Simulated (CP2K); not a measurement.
**BNH3F3 (SMILES [NH3+][B-](F)(F)F): r2SCAN/cc-pVDZ**

What is the energy change on altering one bond length of BNH3F3 at r2SCAN/cc-pVDZ? 

The results are computed with CP2K 2026.2.

2 further runs of the same task are left out: 1 that didn't finish, 1 set aside as unsound or not needed.

### Step 1. The structure to begin with

The species is BNH3F3 (8 atoms), meant as a singlet with charge 0. SMILES: `[NH3+][B-](F)(F)F`. The coordinates come from a PBE0-D4/def2-TZVP relaxation.

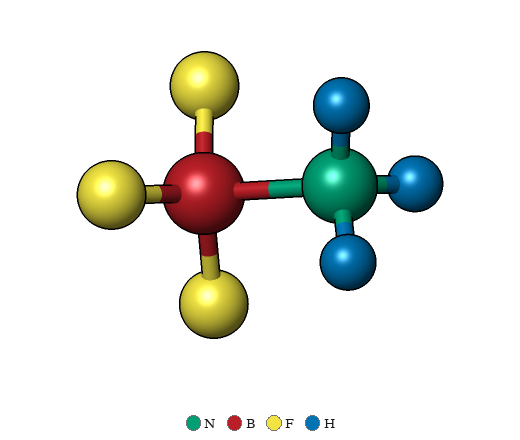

The structure, seen from a chosen angle (nitrogen teal, boron red, fluorine yellow, hydrogen blue).

### Step 2. The energy at r2SCAN/cc-pVDZ

The input, molecule.xyz:

```xyz
8

N     -0.501800    -0.052400     0.645700
B      0.531500     0.038700    -0.668100
F      1.521100    -0.860400    -0.378100
F     -0.251400    -0.312100    -1.733900
F      0.943600     1.343300    -0.679400
H     -1.280300     0.587300     0.522000
H     -0.006300     0.194600     1.496700
H     -0.864300    -0.996100     0.739300
```

The input, qs.inp:

```
&GLOBAL
    PROJECT qs
    RUN_TYPE ENERGY
    PRINT_LEVEL MEDIUM
&END GLOBAL

&FORCE_EVAL
    METHOD QUICKSTEP
    &DFT
        BASIS_SET_FILE_NAME ./cc_pvdz.basis
        POTENTIAL_FILE_NAME POTENTIAL
        CHARGE 0
        MULTIPLICITY 1
        # Quickstep
        &QS
            METHOD GAPW
            EPS_DEFAULT 1.0E-10
        &END QS
        # plane-wave cutoff in Ry
        &MGRID
            CUTOFF 280
            REL_CUTOFF 50
            NGRIDS 4
        &END MGRID
        &POISSON
            PERIODIC NONE
            POISSON_SOLVER MULTIPOLE
        &END POISSON
        &SCF
            SCF_GUESS ATOMIC
            EPS_SCF 1.0E-06
            MAX_SCF 30
            &OT ON
                MINIMIZER DIIS
                PRECONDITIONER FULL_ALL
            &END OT
            &OUTER_SCF
                EPS_SCF 1.0E-06
                MAX_SCF 8
            &END OUTER_SCF
        &END SCF
        &XC
            &XC_FUNCTIONAL
                &MGGA_X_R2SCAN
                &END MGGA_X_R2SCAN
                &MGGA_C_R2SCAN
                &END MGGA_C_R2SCAN
            &END XC_FUNCTIONAL
        &END XC
        # extra output
        &PRINT
            &MOMENTS
                PERIODIC F
                REFERENCE COM
                MAX_MOMENT 1
            &END MOMENTS
            &MO_CUBES
                NLUMO 3
                NHOMO -1
                WRITE_CUBE F
            &END MO_CUBES
            &LOWDIN ON
            &END LOWDIN
            &HIRSHFELD OFF
            &END HIRSHFELD
            &MO_MOLDEN ON
                NDIGITS 8
                NLUMO 3
            &END MO_MOLDEN
        &END PRINT
    &END DFT
    &SUBSYS
        &CELL
            ABC [angstrom] 9.8 9.3 10.2
            PERIODIC NONE
        &END CELL
        &TOPOLOGY
            COORD_FILE_NAME molecule.xyz
            COORD_FILE_FORMAT XYZ
            &CENTER_COORDINATES
            &END CENTER_COORDINATES
        &END TOPOLOGY
        &KIND N
            BASIS_SET cc-pVDZ
            POTENTIAL ALL
            LEBEDEV_GRID 194
            RADIAL_GRID 100
        &END KIND
        &KIND B
            BASIS_SET cc-pVDZ
            POTENTIAL ALL
            LEBEDEV_GRID 194
            RADIAL_GRID 100
        &END KIND
        &KIND F
            BASIS_SET cc-pVDZ
            POTENTIAL ALL
            LEBEDEV_GRID 194
            RADIAL_GRID 100
        &END KIND
        &KIND H
            BASIS_SET cc-pVDZ
            POTENTIAL ALL
            LEBEDEV_GRID 194
            RADIAL_GRID 100
        &END KIND
    &END SUBSYS
&END FORCE_EVAL
```

The run is started by

```sh
$ OMP_NUM_THREADS=1 cp2k.psmp -i qs.inp > qs.out 2>&1
```

The log of the run:

```text
CP2K| version string:                                       CP2K version 2026.2
[...]
 GLOBAL| Method name                                                        CP2K
[...]
 GLOBAL| Run type                                                         ENERGY
[...]
 DFT| Spin restricted Kohn-Sham (RKS) calculation                            RKS
 DFT| Multiplicity                                                             1
[...]
 DFT| Charge                                                                   0
[...]
 FUNCTIONAL| MGGA_X_R2SCAN:
[...]
 FUNCTIONAL| MGGA_C_R2SCAN:
[...]
 QS| Method:                                                                GAPW
[...]
 QS| Density cutoff [a.u.]:                                                140.0
[...]
 QS| Relative density cutoff [a.u.]:                                        25.0
[...]
                             - Atoms:                                          8
[...]
                             - Spherical basis functions:                     85
[...]
 Number of electrons:                                                         42
[...]
     1 OT DIIS     0.15E+00    1.4     0.24680032      -369.2732446498 -3.69E+02
[...]
    27 OT DIIS     0.15E+00    1.5     0.00000086      -380.9950218729 -6.97E-10
  *** SCF run converged in    27 steps ***
[...]
  Overlap energy of the core charge distribution:               0.00000591850808
  Self energy of the core charge distribution:               -381.97350548299426
  Core Hamiltonian energy:                                    -25.97431107312582
  Hartree energy:                                              84.32324842479744
  Exchange-correlation energy:                                -15.48393427236449
[...]
                     Mulliken Population Analysis
 #  Atom  Element  Kind  Atomic population                           Net charge
       1     N        1          6.980041                              0.019959
       2     B        2          4.808197                              0.191803
       3     F        3          9.211714                             -0.211714
       4     F        3          9.211939                             -0.211939
       5     F        3          9.211454                             -0.211454
       6     H        4          0.858870                              0.141130
       7     H        4          0.858681                              0.141319
       8     H        4          0.859104                              0.140896
 # Total charge                             42.000000                 -0.000000
[...]
  Dipole moment [Debye]
    X= -0.3836626E+01 Y= -0.3399883E+00 Z=  0.4874434E+01  Total=      6.2125190
[...]
 HOMO - LUMO gap [eV] :    8.529254
 ENERGY| Total FORCE_EVAL ( QS ) energy [hartree]           -380.995021872935411
[...]
```

It took 42 s on 1 thread of Arm Neoverse V1, shared host; peak memory 0.56 GiB.

### Step 3. The distorted shape, same level

The input, mol.inp:

```
&GLOBAL
  PROJECT_NAME mol
  RUN_TYPE ENERGY
  PRINT_LEVEL MEDIUM
&END GLOBAL
&FORCE_EVAL
  METHOD QS
  &DFT
    BASIS_SET_FILE_NAME ./cc_pvdz.basis
    POTENTIAL_FILE_NAME POTENTIAL
    # Quickstep
    &QS
      METHOD GAPW
      EPS_DEFAULT 1.0E-10
    &END QS
    # real-space grids
    &MGRID
      CUTOFF 280
      REL_CUTOFF 50
      NGRIDS 4
    &END MGRID
    &POISSON
      PERIODIC NONE
      POISSON_SOLVER MULTIPOLE
    &END POISSON
    &SCF
      SCF_GUESS ATOMIC
      EPS_SCF 1.0E-06
      MAX_SCF 30
      &OT
        MINIMIZER DIIS
        PRECONDITIONER FULL_ALL
      &END OT
      &OUTER_SCF
        EPS_SCF 1.0E-06
        MAX_SCF 5
      &END OUTER_SCF
    &END SCF
    &XC
      &XC_FUNCTIONAL
        &MGGA_X_R2SCAN
        &END MGGA_X_R2SCAN
        &MGGA_C_R2SCAN
        &END MGGA_C_R2SCAN
      &END XC_FUNCTIONAL
    &END XC
    # extra output
    &PRINT
      &MOMENTS
        PERIODIC F
        REFERENCE COM
        MAX_MOMENT 1
      &END MOMENTS
      &MO_CUBES
        NLUMO 3
        NHOMO -1
        WRITE_CUBE F
      &END MO_CUBES
      &LOWDIN ON
      &END LOWDIN
      &HIRSHFELD OFF
      &END HIRSHFELD
    &END PRINT
  &END DFT
  # structure
  &SUBSYS
    &CELL
      ABC 9.8 9.3 10.9
      PERIODIC NONE
    &END CELL
    &COORD
      UNIT bohr
      N     -1.6973085    -0.4724089    -0.0662538
      B      0.2553455    -0.3002548    -2.5489760
      F      2.1254184    -1.9993076    -2.0009554
      F     -1.2241211    -0.9631707    -4.5630461
      F      1.0341016     2.1650819    -2.5703299
      H     -3.1684603     0.7364489    -0.3000129
      H     -0.0119053     0.3677407     2.8283531
      H     -2.3823343    -2.2557434     0.1106246
    &END COORD
    &TOPOLOGY
      &CENTER_COORDINATES
      &END CENTER_COORDINATES
    &END TOPOLOGY
    &KIND N
      BASIS_SET cc-pVDZ
      POTENTIAL ALL
      LEBEDEV_GRID 194
      RADIAL_GRID 100
    &END KIND
    &KIND B
      BASIS_SET cc-pVDZ
      POTENTIAL ALL
      LEBEDEV_GRID 194
      RADIAL_GRID 100
    &END KIND
    &KIND F
      BASIS_SET cc-pVDZ
      POTENTIAL ALL
      LEBEDEV_GRID 194
      RADIAL_GRID 100
    &END KIND
    &KIND H
      BASIS_SET cc-pVDZ
      POTENTIAL ALL
      LEBEDEV_GRID 194
      RADIAL_GRID 100
    &END KIND
  &END SUBSYS
&END FORCE_EVAL
```

The run is started by

```sh
$ OMP_NUM_THREADS=1 cp2k.psmp -i mol.inp -o mol.out
```

The log of the run:

```text
CP2K| version string:                                       CP2K version 2026.2
[...]
 GLOBAL| Method name                                                        CP2K
[...]
 GLOBAL| Run type                                                         ENERGY
[...]
 DFT| Spin restricted Kohn-Sham (RKS) calculation                            RKS
 DFT| Multiplicity                                                             1
[...]
 DFT| Charge                                                                   0
[...]
 FUNCTIONAL| MGGA_X_R2SCAN:
[...]
 FUNCTIONAL| MGGA_C_R2SCAN:
[...]
 QS| Method:                                                                GAPW
[...]
 QS| Density cutoff [a.u.]:                                                140.0
[...]
 QS| Relative density cutoff [a.u.]:                                        25.0
[...]
                             - Atoms:                                          8
[...]
                             - Spherical basis functions:                     85
[...]
 Number of electrons:                                                         42
[...]
     1 OT DIIS     0.15E+00    1.5     0.34880371      -361.4159639876 -3.61E+02
[...]
     6 OT DIIS     0.15E+00    1.6     0.00000049      -380.8573830114 -6.43E-10
  *** SCF run converged in     6 steps ***
[...]
  Overlap energy of the core charge distribution:               0.00000574138842
  Self energy of the core charge distribution:               -381.97350548299426
  Core Hamiltonian energy:                                    -26.39533815333868
  Hartree energy:                                              84.71905703871273
  Exchange-correlation energy:                                -15.29946718219812
[...]
                     Mulliken Population Analysis
 #  Atom  Element  Kind  Atomic population                           Net charge
       1     N        1          7.122943                             -0.122943
       2     B        2          4.790603                              0.209397
       3     F        3          9.211179                             -0.211179
       4     F        3          9.190732                             -0.190732
       5     F        3          9.210891                             -0.210891
       6     H        4          0.845950                              0.154050
       7     H        4          0.781541                              0.218459
       8     H        4          0.846160                              0.153840
 # Total charge                             42.000000                 -0.000000
[...]
  Dipole moment [Debye]
    X= -0.3500362E+01 Y= -0.2291661E+00 Z=  0.5038214E+01  Total=      6.1391085
[...]
 HOMO - LUMO gap [eV] :    2.687105
 ENERGY| Total FORCE_EVAL ( QS ) energy [hartree]           -380.857383011391107
[...]
```

It took 59 s on 1 thread of Arm Neoverse V1, shared host; peak memory 0.6 GiB.

### Step 4. Summary of results

At r2SCAN/cc-pVDZ:

| quantity | value |
| --- | --- |
| first shape: total energy | -380.99502 Eh |
| first shape: dipole moment | 6.21 D |
| first shape: HOMO energy | -8.08 eV |
| first shape: LUMO energy | 0.45 eV |
| first shape: HOMO–LUMO gap | 8.53 eV |
| distorted shape: total energy | -380.85738 Eh |
| distorted shape: dipole moment | 6.14 D |
| distorted shape: HOMO energy | -8.05 eV |
| distorted shape: LUMO energy | -5.37 eV |
| distorted shape: HOMO–LUMO gap | 2.69 eV |
| energy change with the N1–H7 bond stretched from 1.015 to 1.827 Å | 3.745 eV |

In words: With the N1–H7 bond stretched from 1.015 to 1.827 Å the energy rises by 3.75 eV (361 kJ/mol). The first shape isn't relaxed at this level, so the change isn't measured from a minimum.
